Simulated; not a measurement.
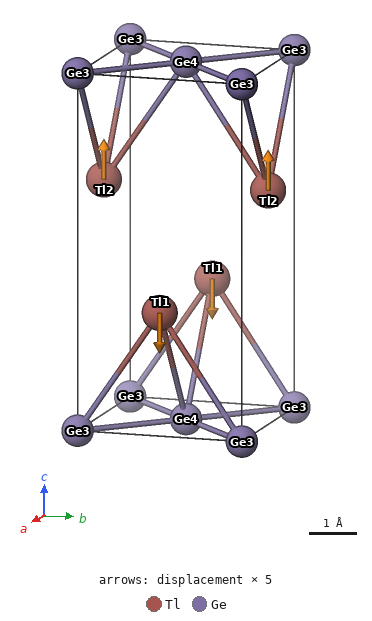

A relaxation of crystalline TlGe (built on the litharge_129 type) (coarse preliminary run). The starting structure is drawn; orange arrows show the displacements (the part carried along by the change of the cell is left out), magnified 5 times.

The picture is a ball-and-stick view of the cell of the calculation, seen slightly off an axis.

Case: litharge type (P4/nmm, No. 129).

Theory: DFT PBE, scalar-relativistic, plane waves, PAW.

Input
```yaml
crystal:
  lattice:
    - [3.72776554, 0.0, 0.0]
    - [0.0, 3.72776554, 0.0]
    - [0.0, 0.0, 7.8992791392]
  atoms:
    - { symbol: Tl, position: [0.0, 0.5, 0.3448827686] }
    - { symbol: Tl, position: [0.5, 0.0, 0.6551172314] }
    - { symbol: Ge, position: [0.0, 0.0, 0.0] }
    - { symbol: Ge, position: [0.5, 0.5, 0.0] }
basis:
  ecutwfc: 420
kpoints:
  mp_grid: { grid: [6, 6, 2] }
hamiltonian:
  xc: pbe
scf:
  occupations: { method: gaussian, width: 0.1 }
  lower_state_search: "off"
output:
  forces: true
  stress: true
  eigenvalues: true
relax:
  adjacent_minimum: "off"
  f_tol: 0.04
  max_steps: 70
  cell: { stress_tol: 0.4 }
```

Launched with:
```bash
dft run input.yaml --threads 1 --pin off --max-ram 2560MiB --backend cpu --events-out ev --progress --plain --runs-dir out
```

**Atoms of which element are displaced furthest, and by how much?**

Thallium: up to 0.18 Å, against 0.00 Å for germanium.

**Describe the change and its energy.**

The energy falls by 8.6 meV per atom in 3 accepted moves (4 points after the start). The largest force component goes from 0.21 to 0.029 eV/Å. The pressure goes from 0.17 to 0.07 GPa. The SCF was repeated once at an unchanged geometry on a basis and grid sized afresh for the cell, which shifted the energy by 0.2 meV per atom at most. The largest moves relative to the cell, 0.18 Å, are those of Tl1 and Tl2. Tl1 goes along −c. Ge stays in place. The drawn cell changes as follows: a = b 3.728 → 3.734 Å (+0.2 %), c 7.899 → 8.194 Å (+3.7 %); the volume changes by +4.1 %. Near-neighbour distances that change, for instance: Tl1–Ge3 3.301 → 3.237 Å, Ge3–Ge4 2.636 → 2.640 Å. The space group stays P4/nmm (No. 129). The run took 13 s on 1 thread of Intel(R) Xeon(R) 6975P-C (Granite Rapids) (shared host), peak memory 0.45 GiB.

Limits of the set-up: the k-point mesh may be coarse for a cell with partly filled bands.
